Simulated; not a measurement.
## Nudged elastic band of AlSiNH₅F

The run: nudged elastic band of AlSiNH₅F. Method and program: RHF/def2-SVP.

It belongs to a series of runs on one base structure; here: band between the two ends. Figures and captions count atoms from 1; the log counts them from 0 in places.

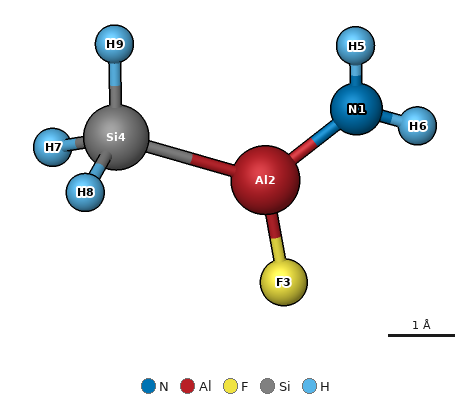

Fig. 1: The structure as given in the input (ball-and-stick view, seen at a tilt; atoms are numbered from 1 in the order of the input). Sticks mark near contacts.

Input:
```yaml
crystal:
  periodic: [false, false, false]
  atoms:
    - { symbol: "N", position_ang: [0.600502, 1.809443, -0.736929] }
    - { symbol: Al, position_ang: [0.754316, 0.075562, -0.480109] }
    - { symbol: F, position_ang: [2.08217, -0.651902, -1.15849] }
    - { symbol: Si, position_ang: [-0.851941, -1.288654, 0.794151] }
    - { symbol: H, position_ang: [-0.144209, 2.383084, -0.389642] }
    - { symbol: H, position_ang: [1.249749, 2.371207, -1.25517] }
    - { symbol: H, position_ang: [-1.463952, -2.33535, -0.065602] }
    - { symbol: H, position_ang: [-0.189312, -1.966728, 1.938807] }
    - { symbol: H, position_ang: [-1.948724, -0.442962, 1.335784] }
basis:
  gaussian: { orbitals: def2-SVP }
hamiltonian:
  xc: hf
neb:
  order_check: false
  images: 7
  f_tol: 0.03
  max_iterations: 60
  initial_path: idpp
  final_atoms:
    - { symbol: "N", position_ang: [0.59666006, 1.80861288, -0.74196654] }
    - { symbol: Al, position_ang: [0.7573454, 0.07704864, -0.47379622] }
    - { symbol: F, position_ang: [2.09463037, -0.64764165, -1.13694764] }
    - { symbol: Si, position_ang: [-0.8520641, -1.28882982, 0.79492981] }
    - { symbol: H, position_ang: [1.24908466, 2.36742693, -1.25967109] }
    - { symbol: H, position_ang: [-0.15152195, 2.3847789, -0.40600622] }
    - { symbol: H, position_ang: [-1.47659615, -2.32128993, -0.0741581] }
    - { symbol: H, position_ang: [-0.18889249, -1.98551233, 1.92869844] }
    - { symbol: H, position_ang: [-1.94004682, -0.44089362, 1.35171756] }
```

Run as:
```bash
dft run input.yaml --threads 1 --pin off --max-ram 2048MiB --backend cpu --events-out ev --progress --plain --runs-dir out
```

Output:
```
Engine: dft, x86_64-unknown-linux-gnu
Functional definition: HF
  exchange = exact_x
  correlation = 0
911 factors; integrals over basis functions are off by at most 3.3e-4 eV
mean field evaluation 1: about -18702.9592 eV, gradient 4.2e1 eV
mean field evaluation 2: about -18702.9922 eV, gradient 4.2e1 eV
mean field evaluation 4: about -18706.9994 eV, gradient 2.6e0 eV
mean field evaluation 8: about -18707.0462 eV, gradient 2.3e-1 eV
mean field -18707.04641699 eV, -687.4712757330 hartree, gradient 2.9e-5 eV, S^2 0.000000; 0 other end points of the search recorded, 0 dependent functions left out
the calculation of the forces begins
reference -18707.04641699 eV, -687.4712757330 hartree; 24, 24 occupied and 65, 65 virtual orbitals, 911 factors
911 factors; integrals over basis functions are off by at most 3.5e-4 eV
mean field evaluation 16: about -18706.9992 eV, gradient 2.6e0 eV
mean field -18707.04637204 eV, -687.4712740809 hartree, gradient 2.9e-5 eV, S^2 0.000000; 0 other end points of the search recorded, 0 dependent functions left out
[... from here on the field's lines of each further geometry are left out, up to the last ...]
NEB iter   1: max|band force component| = 4.120e-1 eV/Å  barrier→ = 0.3991 eV  barrier← = 0.3991 eV  CI = image 4  Δτ_max = 0.1707 Å  (310 SCF iters)
NEB iter   2: max|band force component| = 4.547e-1 eV/Å  barrier→ = 0.4057 eV  barrier← = 0.4056 eV  CI = image 4  Δτ_max = 0.0738 Å  (222 SCF iters)
NEB iter   3: max|band force component| = 3.152e-1 eV/Å  barrier→ = 0.3735 eV  barrier← = 0.3735 eV  CI = image 4  Δτ_max = 0.0287 Å  (225 SCF iters)
NEB iter   4: max|band force component| = 2.699e-1 eV/Å  barrier→ = 0.3687 eV  barrier← = 0.3687 eV  CI = image 4  Δτ_max = 0.0421 Å  (214 SCF iters)
NEB iter   5: max|band force component| = 2.280e-1 eV/Å  barrier→ = 0.3611 eV  barrier← = 0.3611 eV  CI = image 4  Δτ_max = 0.0337 Å  (227 SCF iters)
NEB iter   6: max|band force component| = 1.535e-1 eV/Å  barrier→ = 0.3582 eV  barrier← = 0.3582 eV  CI = image 4  Δτ_max = 0.0293 Å  (212 SCF iters)
NEB iter   7: max|band force component| = 6.789e-2 eV/Å  barrier→ = 0.3563 eV  barrier← = 0.3562 eV  CI = image 4  Δτ_max = 0.0145 Å  (230 SCF iters)
the calculation of the forces begins
reference -18707.01440955 eV, -687.4700994812 hartree; 24, 24 occupied and 65, 65 virtual orbitals, 911 factors
911 factors; integrals over basis functions are off by at most 6.5e-4 eV
mean field evaluation 544: about -18706.6907 eV, gradient 2.4e-1 eV
mean field -18706.69090366 eV, -687.4582108591 hartree, gradient 5.0e-5 eV, S^2 0.000000; 1 other end points of the search recorded, 0 dependent functions left out
the calculation of the forces begins
reference -18706.69090366 eV, -687.4582108591 hartree; 24, 24 occupied and 65, 65 virtual orbitals, 911 factors
NEB iter   8: max|band force component| = 2.373e-2 eV/Å  barrier→ = 0.3555 eV  barrier← = 0.3555 eV  CI = image 4  Δτ_max = 0.0000 Å  (436 SCF iters)
```

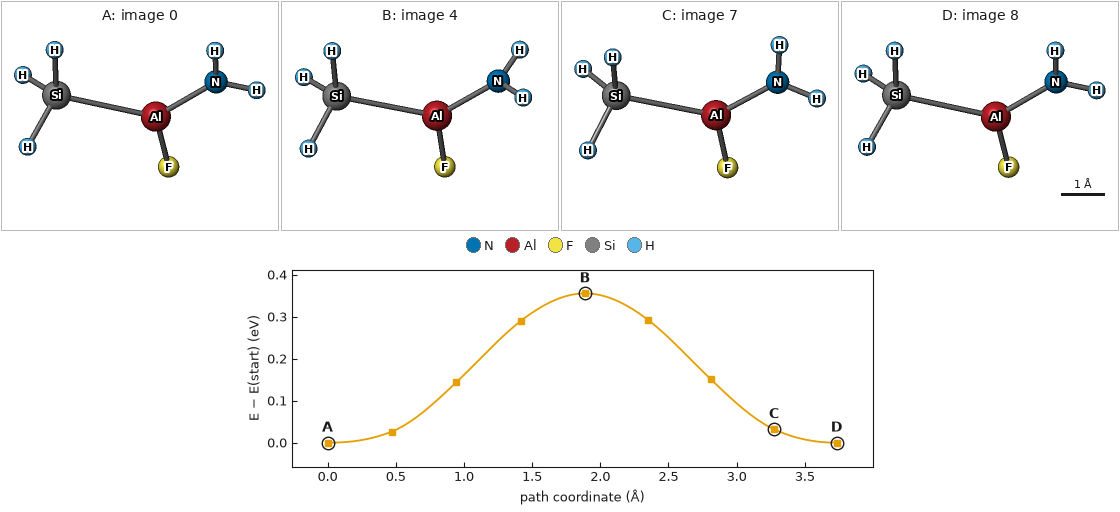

Fig. 2: Images of the last band (counted from 0; ball-and-stick, seen at a tilt) above the energy along the path; the line is a cubic interpolation that uses the forces. The highest image is number 4, 0.356 eV above the start and 0.355 eV above the end (the climbing image); start and end have the same energy. The path is 3.73 Å long. The band converged in 8 iterations.

```
Total energy: -18706.69090366 eV, -687.4582108591 hartree
Atom 0 at     0.689263     1.887263    -0.542689 Å, force     0.023732    -0.007209     0.001873 eV/Å
Atom 1 at     0.781217     0.126889    -0.305494 Å, force    -0.004880     0.005831     0.000212 eV/Å
Atom 2 at     2.179674    -0.681653    -0.690832 Å, force    -0.000115     0.002004    -0.001274 eV/Å
Atom 3 at    -1.002224    -1.327940     0.572003 Å, force     0.004365    -0.006807    -0.002739 eV/Å
Atom 4 at     1.073890     2.562800     0.091938 Å, force    -0.011979     0.001535    -0.008328 eV/Å
Atom 5 at     0.518289     2.336119    -1.423615 Å, force    -0.005245    -0.002807     0.009228 eV/Å
Atom 6 at    -1.384693    -2.355149    -0.433540 Å, force    -0.001887     0.003212     0.001735 eV/Å
Atom 7 at    -0.547137    -2.042992     1.794154 Å, force    -0.000365     0.003335    -0.001228 eV/Å
Atom 8 at    -2.219679    -0.551637     0.920875 Å, force    -0.003626     0.000905     0.000520 eV/Å
Dipole moment:    -0.143411     0.455854    -0.017902 e Å
this run last wrote the band of iteration 8 to [file]
```

The last band as extended XYZ (Å, eV, eV/Å):
```
9
Properties=species:S:1:pos:R:3:forces:R:3 image=0 energy=-18707.04642
N     0.6005    1.8094   -0.7369   -0.0045  -0.0096   0.0055
Al    0.7543    0.0756   -0.4801   -0.0016  -0.0004   0.0004
F     2.0822   -0.6519   -1.1585    0.0032  -0.0011  -0.0017
Si   -0.8519   -1.2887    0.7942   -0.0022  -0.0030   0.0030
H    -0.1442    2.3831   -0.3896    0.0052   0.0068  -0.0047
H     1.2497    2.3712   -1.2552   -0.0019   0.0049   0.0000
H    -1.4640   -2.3354   -0.0656    0.0012   0.0020   0.0015
H    -0.1893   -1.9667    1.9388   -0.0009   0.0020  -0.0029
H    -1.9487   -0.4430    1.3358    0.0014  -0.0015  -0.0011
9
Properties=species:S:1:pos:R:3:forces:R:3 image=1 energy=-18707.01983
N     0.6640    1.8397   -0.6712   -0.0034  -0.0066   0.0158
Al    0.7452    0.0956   -0.4416   -0.0005  -0.0111  -0.0152
F     2.0082   -0.6807   -1.1874   -0.0070   0.0063  -0.0414
Si   -0.8895   -1.2980    0.7640    0.0058  -0.0033  -0.0072
H     0.0972    2.4795   -0.1487   -0.0887  -0.0204  -0.0470
H     1.2030    2.3457   -1.3487    0.0895   0.0097   0.0587
H    -1.3375   -2.3966   -0.1329   -0.0126   0.0049   0.0185
H    -0.3139   -1.9165    1.9861    0.0111   0.0132   0.0067
H    -2.0881   -0.5150    1.1633    0.0057   0.0073   0.0112
9
Properties=species:S:1:pos:R:3:forces:R:3 image=2 energy=-18706.90257
N     0.6793    1.8591   -0.6431    0.0283  -0.0097  -0.0012
Al    0.7627    0.1150   -0.3757    0.0056  -0.0139   0.0042
F     2.0516   -0.6928   -1.0401   -0.0343   0.0036  -0.0981
Si   -0.9246   -1.3085    0.7172    0.0181   0.0031   0.0090
H     0.3976    2.5539    0.0212   -0.2163  -0.0263  -0.0247
H     1.0023    2.3146   -1.4761    0.1960   0.0118   0.0510
H    -1.3317   -2.3677   -0.2465   -0.0087   0.0208   0.0243
H    -0.4100   -1.9831    1.9363    0.0104   0.0092   0.0184
H    -2.1385   -0.5368    1.0895    0.0008   0.0016   0.0171
9
Properties=species:S:1:pos:R:3:forces:R:3 image=3 energy=-18706.75665
N     0.6764    1.8750   -0.6027    0.0304  -0.0112  -0.0133
Al    0.7733    0.1234   -0.3360    0.0039  -0.0004   0.0135
F     2.1151   -0.6955   -0.8708   -0.0319  -0.0042  -0.0837
Si   -0.9632   -1.3189    0.6500    0.0190   0.0007   0.0153
H     0.7412    2.5795    0.1076   -0.1785  -0.0040   0.0348
H     0.7648    2.3143   -1.5000    0.1565  -0.0007  -0.0097
H    -1.3560   -2.3562   -0.3432   -0.0021   0.0200   0.0172
H    -0.4837   -2.0224    1.8677    0.0044   0.0007   0.0150
H    -2.1794   -0.5455    1.0101   -0.0018  -0.0009   0.0110
9
Properties=species:S:1:pos:R:3:forces:R:3 image=4 energy=-18706.69090
N     0.6893    1.8873   -0.5427    0.0237  -0.0072   0.0019
Al    0.7812    0.1269   -0.3055   -0.0049   0.0058   0.0002
F     2.1797   -0.6817   -0.6908   -0.0001   0.0020  -0.0013
Si   -1.0022   -1.3279    0.5720    0.0044  -0.0068  -0.0027
H     1.0739    2.5628    0.0919   -0.0120   0.0015  -0.0083
H     0.5183    2.3361   -1.4236   -0.0052  -0.0028   0.0092
H    -1.3847   -2.3551   -0.4335   -0.0019   0.0032   0.0017
H    -0.5471   -2.0430    1.7942   -0.0004   0.0033  -0.0012
H    -2.2197   -0.5516    0.9209   -0.0036   0.0009   0.0005
9
Properties=species:S:1:pos:R:3:forces:R:3 image=5 energy=-18706.75411
N     0.7397    1.8840   -0.4945    0.0218  -0.0083  -0.0076
Al    0.7969    0.1240   -0.2769   -0.0040   0.0089   0.0115
F     2.2414   -0.6618   -0.5035    0.0342   0.0091   0.0741
Si   -1.0361   -1.3325    0.4894    0.0036  -0.0076  -0.0109
H     1.3284    2.5317   -0.0049    0.1312  -0.0139  -0.0887
H     0.2823    2.3685   -1.2434   -0.1593   0.0062   0.0807
H    -1.4015   -2.3512   -0.5286   -0.0153  -0.0074  -0.0131
H    -0.6080   -2.0562    1.7180   -0.0007   0.0109  -0.0231
H    -2.2545   -0.5527    0.8272   -0.0113   0.0021  -0.0230
9
Properties=species:S:1:pos:R:3:forces:R:3 image=6 energy=-18706.89588
N     0.7824    1.8721   -0.4655    0.0276  -0.0073  -0.0098
Al    0.8162    0.1213   -0.2329   -0.0002  -0.0033   0.0163
F     2.2975   -0.6220   -0.3194    0.0376   0.0201   0.0888
Si   -1.0623   -1.3359    0.4123    0.0037  -0.0015  -0.0122
H     1.5148    2.4882   -0.1657    0.1209  -0.0227  -0.1660
H     0.1029    2.3983   -0.9796   -0.1583   0.0065   0.1544
H    -1.4020   -2.3330   -0.6346   -0.0121  -0.0023  -0.0191
H    -0.6756   -2.0821    1.6408   -0.0082   0.0065  -0.0221
H    -2.2853   -0.5531    0.7273   -0.0110   0.0039  -0.0303
9
Properties=species:S:1:pos:R:3:forces:R:3 image=7 energy=-18707.01441
N     0.8067    1.8576   -0.4293    0.0150  -0.0099  -0.0041
Al    0.8427    0.1173   -0.1619    0.0056   0.0012   0.0185
F     2.3476   -0.5825   -0.1675    0.0169   0.0111   0.0366
Si   -1.0801   -1.3352    0.3491    0.0066  -0.0004   0.0030
H     1.6202    2.4424   -0.3807    0.0281  -0.0078  -0.1124
H     0.0083    2.4142   -0.6654   -0.0532  -0.0039   0.1012
H    -1.3764   -2.2904   -0.7495    0.0021   0.0061  -0.0133
H    -0.7712   -2.1255    1.5704   -0.0172  -0.0045  -0.0095
H    -2.3093   -0.5442    0.6177   -0.0038   0.0079  -0.0201
9
Properties=species:S:1:pos:R:3:forces:R:3 image=8 energy=-18707.04637
N     0.5889    1.8053   -0.7560    0.0024   0.0052  -0.0031
Al    0.7577    0.0768   -0.4733   -0.0055  -0.0036   0.0071
F     2.0996   -0.6467   -1.1284   -0.0024   0.0047  -0.0008
Si   -0.8470   -1.2865    0.8041   -0.0065  -0.0114   0.0057
H     1.2394    2.3631   -1.2772   -0.0033   0.0041   0.0012
H    -0.1626    2.3806   -0.4259    0.0089  -0.0099  -0.0029
H    -1.4651   -2.3291   -0.0574    0.0049   0.0098   0.0092
H    -0.1823   -1.9705    1.9446   -0.0054   0.0074  -0.0115
H    -1.9400   -0.4393    1.3522    0.0069  -0.0064  -0.0049
```

Results in brief:

```json
{"quantity": "outcome", "value": "converged"}
{"quantity": "highest image above the start", "value": "0.355 eV"}
{"quantity": "highest image above the end", "value": "0.355 eV"}
{"quantity": "hardware", "value": "1 thread of Intel Xeon (Sapphire Rapids), 10 GiB of memory available, shared host"}
{"quantity": "wall time", "value": "66 s"}
{"quantity": "peak memory", "value": "0.27 GiB"}
```

Whether the highest image is a saddle point, and of what order, was not checked.
